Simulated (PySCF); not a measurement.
**Sn³⁺: atomic calculation**

Sn³⁺, configuration 1s2 2s2 2p6 3s2 3p6 3d10 4s2 4p6 4d10 5s1, multiplicity 2. Computed at this level: unrestricted MN15, aug-cc-pVDZ-PP with ECP28, scalar-relativistic core potential (PySCF).

## The input
```python
from pyscf import gto, scf, dft, mp, cc
import basis_set_exchange as bse
txt = bse.get_basis("aug-cc-pVDZ-PP", elements=["Sn"], fmt="nwchem", header=False)
cut = txt.index("\nECP")
mol = gto.M(atom="Sn 0 0 0", charge=3, spin=1, symmetry="D2h",
            basis=gto.basis.parse(txt[:cut]),
            ecp={"Sn": gto.basis.parse_ecp(txt[cut:])})
mf = dft.UKS(mol, xc="MN15")
mf.irrep_nelec = {'Ag': (4, 3), 'B1g': (1, 1), 'B2g': (1, 1), 'B3g': (1, 1), 'B1u': (1, 1), 'B2u': (1, 1), 'B3u': (1, 1)}
mf.kernel()
```

The script is an equivalent of what the driver set up; the driver started from orbitals of its own, so the log can be shorter than this script's would be, and it computed the properties (radii, ⟨L²⟩, response) afterwards. It also set what the script leaves out: ang = 26. It held the occupations shell by shell, which the script's counts by irreducible representation don't always enforce.

Hardware: 1 thread of Intel Xeon, 15 GiB of memory available, shared host.

The run was one of a batch that the task file lists, launched with:
```bash
OMP_NUM_THREADS=1 python <driver script> TASK.json OUT
```

## The program's output (extracts)
```
damping factor = 0
level_shift factor = 0
DIIS = <class 'pyscf.scf.diis.CDIIS'>
diis_start_cycle = 1
diis_space = 10
diis_damp = 0
SCF conv_tol = 1e-09
SCF conv_tol_grad = None
number electrons alpha = 10  beta = 9
XC functionals = MN15
    H. S. Yu, X. He, S. L. Li, and D. G. Truhlar.,  Chem. Sci. 7, 5032-5051 (2016)
    H. S. Yu, X. He, S. L. Li, and D. G. Truhlar.,  Chem. Sci. 7, 5032-5051 (2016)
cycle= 1 E= -211.868849913767  delta_E= -0.00916  |g|= 0.0387  |ddm|= 0.323
cycle= 2 E= -211.869344051216  delta_E= -0.000494  |g|= 0.0107  |ddm|= 0.127
cycle= 3 E= -211.869379648556  delta_E= -3.56e-05  |g|= 0.000399  |ddm|= 0.0112
cycle= 4 E= -211.869379830547  delta_E= -1.82e-07  |g|= 1.29e-05  |ddm|= 0.00431
cycle= 5 E= -211.869379830631  delta_E= -8.45e-11  |g|= 1.64e-07  |ddm|= 7.74e-05
converged SCF energy = -211.869379830631  <S^2> = 0.75027068  2S+1 = 2.0002707
```

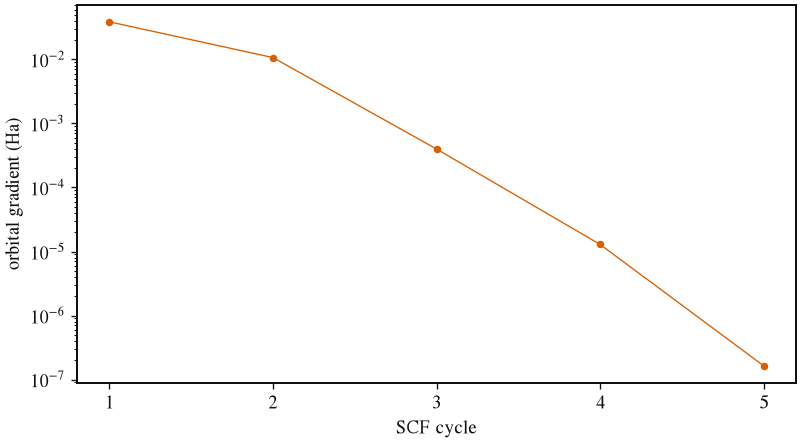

Figure 1. Convergence: orbital gradient against the SCF cycle. The residual falls at every step. It goes from 0.039 to 1.6×10⁻⁷ in 5 steps.

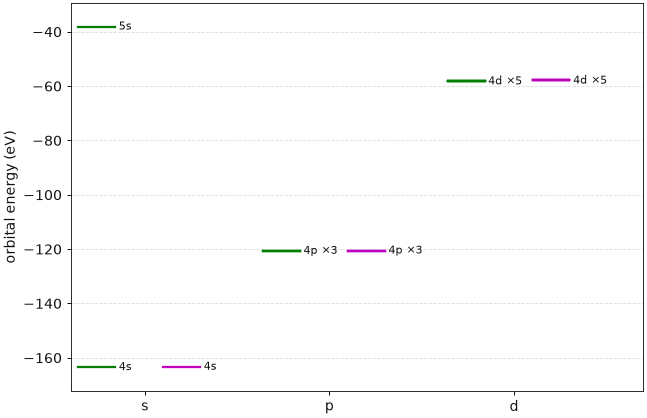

Figure 2. Orbital energies of the mean field, from the top down to −163.5 eV, by angular momentum, α spin at the left of each column and β at the right; ×n counts the orbitals under one label. The highest filled orbital is 5s α at −38.1 eV, the lowest empty one s β at −32.5 eV.

## Outcome

| quantity | value |
| --- | --- |
| outcome | converged |
| total energy (valence electrons, under a core potential) | −211.869380 hartree |
| ⟨S²⟩ | 0.750 |
| SCF iterations | 5 |

## What is odd here

One thing in this input was made odd on purpose: angular grid far too coarse. The program ran to the end. The state is spherical (⟨L²⟩ = 0), so a coarse angular grid should matter little or not at all here.

The PySCF run behind this took 0.05 s of wall time on one thread of Intel Xeon Platinum 8559C. The machine was shared with other jobs. Work shared with other runs, such as the integrals, isn't counted.
